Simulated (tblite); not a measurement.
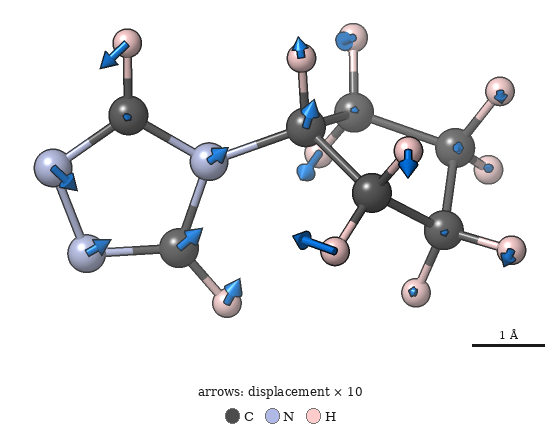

A relaxation of C7H11N3. The starting structure is drawn; blue arrows show the displacements, magnified 10 times. The two geometries are superimposed by the best rigid fit.

Style: ball-and-stick. Shown at a tilt.

Method: GFN2-xTB geometry optimisation, gas phase (tblite 0.8.0). 

Atoms of which element are displaced furthest, and by how much?

Answer. Hydrogen: up to 0.082 Å, against 0.052 Å for nitrogen.

What happened in the run?

Answer. After 26 geometry steps the energy has fallen by 12.9 kJ/mol. The largest moves after the best rigid fit, 0.082 Å, are those of H atoms. By element the largest moves are H 0.082 Å, N 0.052 Å, C 0.047 Å. Near-neighbour distances that change, for instance: N–N 1.394 → 1.342 Å, C–H 1.094 → 1.071 Å, C–H 1.109 → 1.091 Å, C–C 1.511 → 1.526 Å. Among the angles between lasting bonds that change: C–C–H 114.4° → 111.3°, C–C–H 112.1° → 109.2°, C–C–H 107.7° → 110.4°. The run took 0.16 s on 1 thread of Arm Neoverse V2, with other jobs on the host.
